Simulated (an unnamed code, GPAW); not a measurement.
# Cutoff, mesh and smearing for 2H-LaBr2 bilayer, AA, part 2 of 3

How do cutoff, mesh, smearing and the dipole layer change the work function of 2H-LaBr2 bilayer, AA? Where a layer proves gapped, the work function hangs on where the smearing puts the Fermi level, and the band edges take its place.

GPAW 26.7.0 and the unnamed code; unnamed-code plane waves; layer without images along its normal, relaxation of atoms and in-plane cell, with D3(BJ) dispersion (the session's first sound run).

So far. Step 2 (Relaxing the atoms): The relaxation lowered the energy of the cell by 0.477 eV.

### Step 3. The slab's potential

With the geometry fixed, the planar mean of the potential gives the vacuum level on each side.

This step: GPAW, PAW setups; slab in vacuum (GPAW 26.7.0).

The cell differs from the one that the last finished run ended in (c 46.786 → 27.422 Å).

File run.py:

```python
import json
import numpy as np
from ase import Atoms
from gpaw import GPAW, PW

slab = Atoms(
    ['Br', 'La', 'Br', 'Br', 'La', 'Br'],
    positions=[
        [0.00000, 2.35461, 8.00000],
        [0.00000, -0.00000, 9.93229],
        [0.00000, 2.35461, 11.85779],
        [0.00000, 2.35461, 15.56459],
        [0.00000, -0.00000, 17.49008],
        [0.00000, 2.35461, 19.42237]],
    cell=[[4.07831, -0.0, -0.0], [-2.03915, 3.53192, -0.0], [-0.0, -0.0, 27.4224]],
    pbc=[True, True, False],
    magmoms=[0.0, 1.0, 0.0, 0.0, -1.0, 0.0])

slab.calc = GPAW(mode=PW(400), xc='PBE', kpts={'size': (9, 9, 1), 'gamma': True},
                 occupations={'name': 'fermi-dirac', 'width': 0.05}, nbands='140%',
                 convergence={'density': 1e-05}, maxiter=200,
                 poissonsolver={'dipolelayer': 'xy'},
                 symmetry={'tolerance': 1e-3}, txt='slab.txt')
result = {}
energy = slab.get_potential_energy()
fermi = slab.calc.get_fermi_level()
v = slab.calc.get_electrostatic_potential().mean((0, 1)) - fermi
n = slab.calc.get_pseudo_density().mean((0, 1))
L = slab.cell[2, 2]
z = np.arange(len(v)) * L / len(v)
low, high = slab.positions[:, 2].min(), slab.positions[:, 2].max()
below, above = np.interp([low - 5.8, high + 5.8], z, v)
slopes = [np.interp(x, z, np.gradient(v, z)) for x in (low - 5.8, high + 5.8)]
eps = np.array([[slab.calc.get_eigenvalues(k, s) for k in range(len(slab.calc.get_ibz_k_points()))]
                for s in range(slab.calc.get_number_of_spins())]) - fermi
top, bottom = eps[eps < 0].max(), eps[eps > 0].min()
dipole = slab.get_dipole_moment()[2]
print(f'energy {energy:.4f} eV, Fermi level {fermi:.4f} eV, dipole {dipole:.5f} e A')
print(f'potential 5.8 A off the faces, from the Fermi level: lower {below:.4f} eV, upper {above:.4f} eV')
print(f'slope of the potential there: lower {slopes[0]:.5f}, upper {slopes[1]:.5f} eV/A')
print(f'nearest levels on the mesh: {top:.4f} and {bottom:.4f} eV')
print('magnetic moment', round(slab.get_magnetic_moment(), 3))
result.update(energy=energy, fermi=fermi, dipole=dipole, below=below, above=above, slopes=slopes, edges=[top, bottom],
              z=z.tolist(), v=v.tolist(), n=n.tolist(), positions=slab.positions.tolist(),
              forces=slab.get_forces(apply_constraint=False).tolist(), moments=slab.get_magnetic_moments().tolist())
json.dump(result, open('result.json', 'w'))
```

Started as:

```bash
$ OMP_NUM_THREADS=1 OPENBLAS_NUM_THREADS=1 python run.py
```

Output:

```text
energy -26.7406 eV, Fermi level 1.2578 eV, dipole -0.00014 e A
potential 5.8 A off the faces, from the Fermi level: lower 3.8953 eV, upper 3.8953 eV
slope of the potential there: lower 0.00001, upper -0.00001 eV/A
nearest levels on the mesh: -0.2351 and 0.3252 eV
magnetic moment -0.0
```

Numbers from this step:

```
dipole along the normal                    : -1.39e-4 e·Å
levels nearest the Fermi level on the mesh : -0.2351, 0.3252 eV from the Fermi level
upper work function                        : 3.895 eV
lower work function                        : 3.895 eV
site moments                               : 0.005550, 0.2362, 0.005772, -0.005772, -0.2362, -0.005547 μB
upper ionisation energy                    : 4.130 eV
sum of the site moments                    : 0 μB
```

The electrostatic potential energy of an electron (without an applied field's), less the Fermi level, planar mean oscillates, so the rows of the table below give means over windows of 2.46 Å about each position, cut where the curve ends. Its maxima inside the range that stand out by 2 % of the span (Å: eV): 8.8: -3.22, 11.0: -3.28, 13.7: 3.63, 16.4: -3.28, 18.6: -3.22. Its minima: 8.0: -11.4, 10.0: -24.5, 11.9: -11.4, 15.5: -11.4, 17.5: -24.5, 19.4: -11.4.

Electrostatic potential energy of an electron (without an applied field's), less the Fermi level, planar mean against z; means over each step:

```
z (Å)  electrostatic potential energy of an electron (without an applied field's), less the Fermi level, planar mean (eV)
 1.23                                                                                                                3.90
 3.69                                                                                                                3.89
 6.15                                                                                                                3.20
 8.61                                                                                                               -8.70
11.07                                                                                                               -10.3
13.53                                                                                                                2.27
15.99                                                                                                               -7.17
18.45                                                                                                               -11.4
20.91                                                                                                                1.94
23.37                                                                                                                3.89
25.83                                                                                                                3.90
```

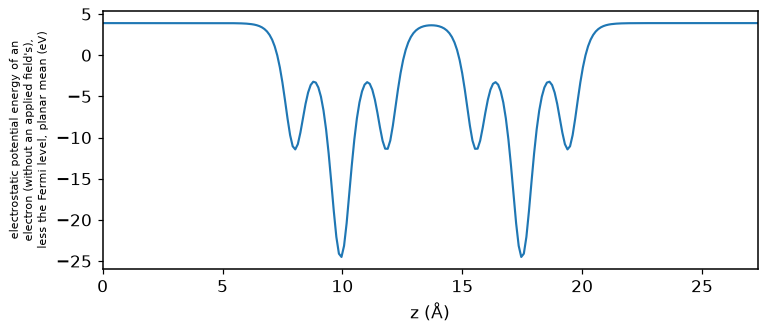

Electrostatic potential energy of an electron (without an applied field's), less the Fermi level, planar mean, plotted against z.

The pseudo valence density, planar mean oscillates, so the rows of the table below give means over windows of 2 Å about each position, cut where the curve ends. Its maxima inside the range that stand out by 2 % of the span (Å: e/Å³): 7.7: 0.284, 8.4: 0.309, 9.6: 0.415, 10.3: 0.422, 11.6: 0.306, 15.9: 0.306, 17.1: 0.422, 17.8: 0.415, 19.1: 0.309, 19.7: 0.284. Its minima: 7.9: 0.271, 8.8: 0.248, 9.9: 0.367, 10.9: 0.244, 13.7: 0.0118, 16.5: 0.244, 17.6: 0.367, 18.6: 0.248, 19.5: 0.271.

Pseudo valence density, planar mean against z; means over each step:

```
z (Å)  pseudo valence density, planar mean (e/Å³)
    4                                      2.7e-5
    6                                      0.0153
    8                                       0.250
   10                                       0.354
   12                                       0.238
   14                                      0.0597
   16                                       0.288
   18                                       0.342
   20                                       0.186
   22                                     0.00233
   24                                      4.4e-6
```

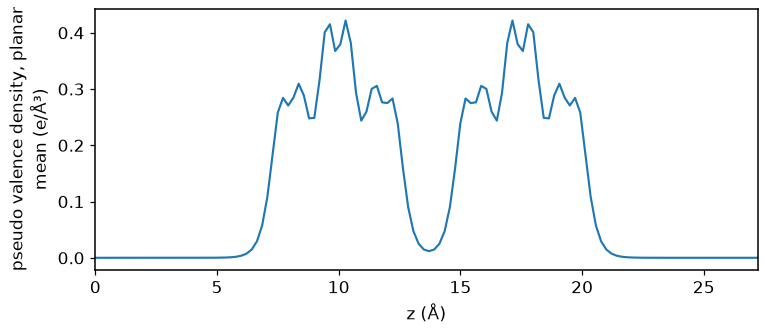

Pseudo valence density, planar mean, plotted against z.

Site moment by atom:

```
atom  site moment (μB)
 Br1             0.006
 La2             0.236
 Br3             0.006
 Br4            -0.006
 La5            -0.236
 Br6            -0.006
```

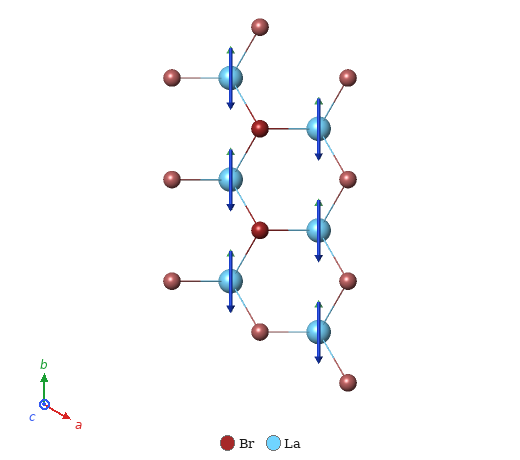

Site moment as arrows, the longest 0.236 μB. Up and down stand for the sign. Arrows give size and sign along the axis of quantisation, drawn up and down the page. The two directions have two colours. 1×2×1 cells are drawn. Some periodic images of atoms are drawn too.

Force by atom:

```
atom  x (eV/Å)  y (eV/Å)  z (eV/Å)    size
 Br1    0.0000    0.0000   -0.0866  0.0866
 La2    0.0000    0.0000   -0.0406  0.0406
 Br3    0.0000    0.0000    0.0243  0.0243
 Br4    0.0000    0.0000   -0.0244  0.0244
 La5    0.0000    0.0000    0.0406  0.0406
 Br6    0.0000    0.0000    0.0867  0.0867
```

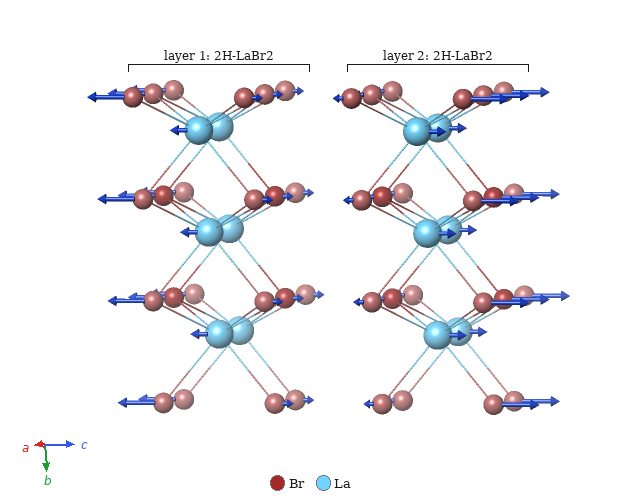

Force as arrows, the longest 0.0867 eV/Å. 1×2×1 cells are drawn. Some periodic images of atoms are drawn too.

The layer is gapped, so the Fermi level lies somewhere inside the gap, set by smearing and numerics, and these work functions are no property of the material; the band edges below the vacuum level are. The potential is flat to 7.0e-6 eV/Å where it is read, so the vacuum is wide enough. The geometry is the other program's minimum (found with a dispersion term); here the largest force on a free atom is 0.087 eV/Å.

### Step 4. Cutoff 200

The cutoff limits how sharply the smooth valence waves can vary, which tells mostly near the atoms.

run.py: that of step 3 with these lines changed.

```diff
@@ -18,3 +18,3 @@
 
-slab.calc = GPAW(mode=PW(400), xc='PBE', kpts={'size': (9, 9, 1), 'gamma': True},
+slab.calc = GPAW(mode=PW(200), xc='PBE', kpts={'size': (9, 9, 1), 'gamma': True},
                  occupations={'name': 'fermi-dirac', 'width': 0.05}, nbands='140%',
```

Output:

```text
energy -26.1404 eV, Fermi level 1.2512 eV, dipole -0.00015 e A
potential 5.8 A off the faces, from the Fermi level: lower 3.9132 eV, upper 3.9133 eV
slope of the potential there: lower -0.00011, upper 0.00011 eV/A
nearest levels on the mesh: -0.2178 and 0.3031 eV
magnetic moment 0.0
```

The run finished. A setting was moved off its sound value on purpose, so it serves as a test and not as the result.

The fault put into the input: a cutoff under that of the base run: the energy of the cell lies 0.60 eV from the base value, and the gap on the mesh is 0.521 eV against 0.560 (ecut = 200).

Side by side:

```
                    quantity  this run  sound run  difference
    upper work function (eV)    3.9133     3.8953      0.0180
    lower work function (eV)    3.9132     3.8953      0.0179
upper ionisation energy (eV)    4.1311     4.1304      7.0e-4
sum of the site moments (μB)  4.396e-7   1.615e-6     -1.2e-6
```

### Step 5. Cutoff 300

The cutoff limits how sharply the smooth valence waves can vary, which tells mostly near the atoms.

run.py: that of step 4 with these lines changed.

```diff
@@ -18,3 +18,3 @@
 
-slab.calc = GPAW(mode=PW(200), xc='PBE', kpts={'size': (9, 9, 1), 'gamma': True},
+slab.calc = GPAW(mode=PW(300), xc='PBE', kpts={'size': (9, 9, 1), 'gamma': True},
                  occupations={'name': 'fermi-dirac', 'width': 0.05}, nbands='140%',
```

Output:

```text
energy -26.7108 eV, Fermi level 1.2585 eV, dipole -0.00014 e A
potential 5.8 A off the faces, from the Fermi level: lower 3.8950 eV, upper 3.8951 eV
slope of the potential there: lower 0.00002, upper -0.00002 eV/A
nearest levels on the mesh: -0.2345 and 0.3242 eV
magnetic moment -0.0
```

The run finished. A setting was moved off its sound value on purpose, so it serves as a test and not as the result.

The fault put into the input: a cutoff under that of the base run: the energy of the cell lies 0.030 eV from the base value, and the gap on the mesh is 0.559 eV against 0.560 (ecut = 300).

Side by side:

```
                    quantity  this run  sound run  difference
    upper work function (eV)    3.8951     3.8953     -2.3e-4
    lower work function (eV)    3.8950     3.8953     -2.5e-4
upper ionisation energy (eV)    4.1296     4.1304     -8.0e-4
sum of the site moments (μB)  7.597e-7   1.615e-6     -8.6e-7
```

### Step 6. Cutoff 700: ecut = 700

The cutoff limits how sharply the smooth valence waves can vary, which tells mostly near the atoms.

run.py: that of step 5 with these lines changed.

```diff
@@ -18,3 +18,3 @@
 
-slab.calc = GPAW(mode=PW(300), xc='PBE', kpts={'size': (9, 9, 1), 'gamma': True},
+slab.calc = GPAW(mode=PW(700), xc='PBE', kpts={'size': (9, 9, 1), 'gamma': True},
                  occupations={'name': 'fermi-dirac', 'width': 0.05}, nbands='140%',
```

Output:

```text
energy -26.7665 eV, Fermi level 1.2576 eV, dipole -0.00014 e A
potential 5.8 A off the faces, from the Fermi level: lower 3.8953 eV, upper 3.8953 eV
slope of the potential there: lower 0.00001, upper -0.00001 eV/A
nearest levels on the mesh: -0.2355 and 0.3258 eV
magnetic moment -0.0
```

This step gave:

```
levels nearest the Fermi level on the mesh : -0.2355, 0.3258 eV from the Fermi level
site moments                               : 0.005519, 0.2368, 0.005738, -0.005739, -0.2368, -0.005515 μB
upper ionisation energy                    : 4.131 eV
```

The electrostatic potential energy of an electron (without an applied field's), less the Fermi level, planar mean oscillates, so the rows of the table below give means over windows of 2 Å about each position, cut where the curve ends. Its maxima inside the range that stand out by 2 % of the span (Å: eV): 8.8: -3.20, 11.1: -3.34, 13.7: 3.63, 16.4: -3.29, 18.5: -3.34. Its minima: 8.1: -11.3, 10.0: -24.5, 11.8: -11.5, 15.5: -11.2, 17.5: -24.5, 19.4: -11.4.

Table of electrostatic potential energy of an electron (without an applied field's), less the Fermi level, planar mean by z; means over each step:

```
z (Å)  electrostatic potential energy of an electron (without an applied field's), less the Fermi level, planar mean (eV)
    0                                                                                                                3.90
    2                                                                                                                3.90
    4                                                                                                                3.89
    6                                                                                                                3.64
    8                                                                                                               -5.21
   10                                                                                                               -13.2
   12                                                                                                               -4.83
   14                                                                                                                2.67
   16                                                                                                               -6.99
   18                                                                                                               -12.5
   20                                                                                                               -3.12
   22                                                                                                                3.86
   24                                                                                                                3.90
   26                                                                                                                3.90
```

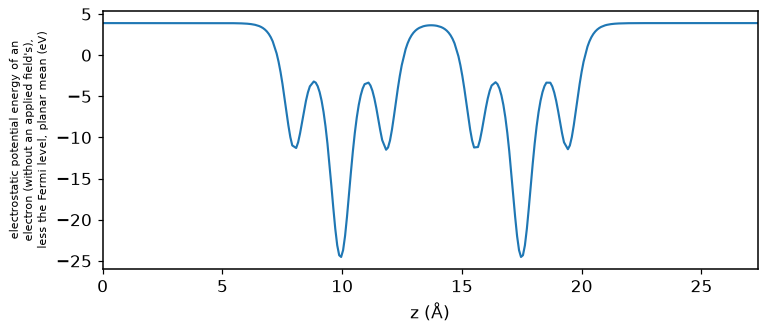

Electrostatic potential energy of an electron (without an applied field's), less the Fermi level, planar mean against z.

The pseudo valence density, planar mean oscillates, so the rows of the table below give means over windows of 2 Å about each position, cut where the curve ends. Its maxima inside the range that stand out by 2 % of the span (Å: e/Å³): 7.7: 0.284, 8.3: 0.308, 9.6: 0.417, 10.3: 0.422, 11.4: 0.308, 12.1: 0.281, 15.3: 0.281, 16.0: 0.308, 17.1: 0.422, 17.8: 0.417, 19.1: 0.308, 19.8: 0.284. Its minima: 8.0: 0.271, 8.8: 0.244, 10.0: 0.362, 10.9: 0.243, 11.9: 0.271, 13.7: 0.0118, 15.5: 0.271, 16.5: 0.243, 17.5: 0.362, 18.6: 0.244, 19.4: 0.271.

Table of pseudo valence density, planar mean by z; means over each step:

```
z (Å)  pseudo valence density, planar mean (e/Å³)
    4                                      2.6e-5
    6                                      0.0147
    8                                       0.251
   10                                       0.354
   12                                       0.239
   14                                      0.0593
   16                                       0.287
   18                                       0.343
   20                                       0.186
   22                                     0.00236
   24                                      4.2e-6
```

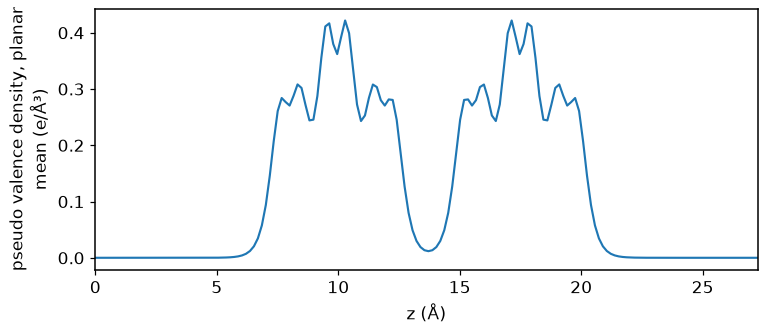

Pseudo valence density, planar mean, plotted against z.

Force by atom:

```
atom  x (eV/Å)  y (eV/Å)  z (eV/Å)    size
 Br1    0.0000    0.0000   -0.0862  0.0862
 La2    0.0000    0.0000   -0.0406  0.0406
 Br3    0.0000    0.0000    0.0239  0.0239
 Br4    0.0000    0.0000   -0.0239  0.0239
 La5    0.0000    0.0000    0.0405  0.0405
 Br6    0.0000    0.0000    0.0863  0.0863
```

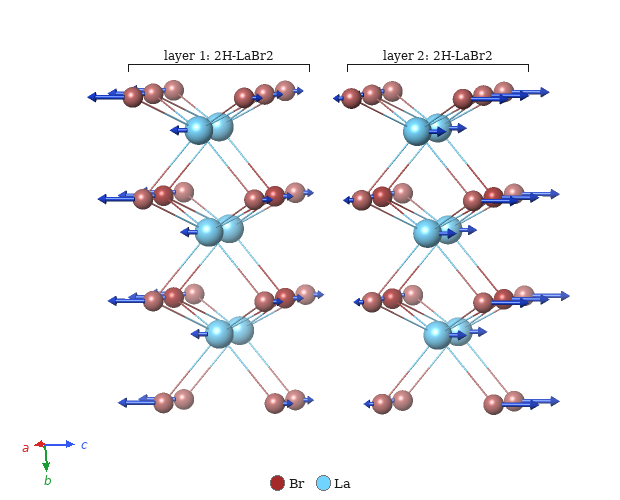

Force as arrows, the longest 0.0863 eV/Å. 1×2×1 cells are drawn. Some periodic images of atoms are drawn too.

The highest filled level lies 0.236 eV under the Fermi level, so the ionisation energy from the upper face is 3.895 + 0.236 = 4.131 eV, against 4.130 eV in the base run.

### Step 7. K mesh 3×3

The mesh in the plane samples the bands: a metal's Fermi level needs it dense, and band edges must lie on it.

run.py: that of step 6 with these lines changed.

```diff
@@ -18,3 +18,3 @@
 
-slab.calc = GPAW(mode=PW(700), xc='PBE', kpts={'size': (9, 9, 1), 'gamma': True},
+slab.calc = GPAW(mode=PW(400), xc='PBE', kpts={'size': (3, 3, 1), 'gamma': True},
                  occupations={'name': 'fermi-dirac', 'width': 0.05}, nbands='140%',
```

Output:

```text
energy -26.7034 eV, Fermi level 1.2818 eV, dipole -0.00014 e A
potential 5.8 A off the faces, from the Fermi level: lower 3.8795 eV, upper 3.8795 eV
slope of the potential there: lower 0.00000, upper -0.00000 eV/A
nearest levels on the mesh: -0.2623 and 0.3162 eV
magnetic moment 0.0
```

The run finished with changed settings (kpts = [3, 3]); it serves as a test.

Side by side:

```
                    quantity   this run  sound run  difference
    upper work function (eV)     3.8795     3.8953     -0.0158
    lower work function (eV)     3.8795     3.8953     -0.0158
upper ionisation energy (eV)     4.1418     4.1304      0.0113
sum of the site moments (μB)  -9.331e-7   1.615e-6     -2.5e-6
```

### Step 8. K mesh 5×5

The mesh in the plane samples the bands: a metal's Fermi level needs it dense, and band edges must lie on it.

run.py: that of step 7 with these lines changed.

```diff
@@ -18,3 +18,3 @@
 
-slab.calc = GPAW(mode=PW(400), xc='PBE', kpts={'size': (3, 3, 1), 'gamma': True},
+slab.calc = GPAW(mode=PW(400), xc='PBE', kpts={'size': (5, 5, 1), 'gamma': True},
                  occupations={'name': 'fermi-dirac', 'width': 0.05}, nbands='140%',
```

Output:

```text
energy -26.7431 eV, Fermi level 1.2158 eV, dipole -0.00014 e A
potential 5.8 A off the faces, from the Fermi level: lower 3.9375 eV, upper 3.9374 eV
slope of the potential there: lower 0.00001, upper -0.00001 eV/A
nearest levels on the mesh: -0.3469 and 0.3674 eV
magnetic moment -0.0
```

The run finished with changed settings (kpts = [5, 5]); it serves as a test.

Side by side:

```
                    quantity   this run  sound run  difference
    upper work function (eV)     3.9374     3.8953      0.0422
    lower work function (eV)     3.9375     3.8953      0.0422
upper ionisation energy (eV)     4.2844     4.1304       0.154
sum of the site moments (μB)  -1.466e-7   1.615e-6     -1.8e-6
```

One result that differs is the upper ionisation energy, 4.28 eV against 4.13 eV.

(Part 2 of 3 ends here.)

[Logs are printed without paths, hosts, clocks, repeated set-up lines and the standing remarks that a program may print on its own settings, such as how far it seeks lower states.]

[Hosts, paths, dates, database ids (printed as entryN), source tags and the programs' standing remarks are cut or masked in the printed files.]
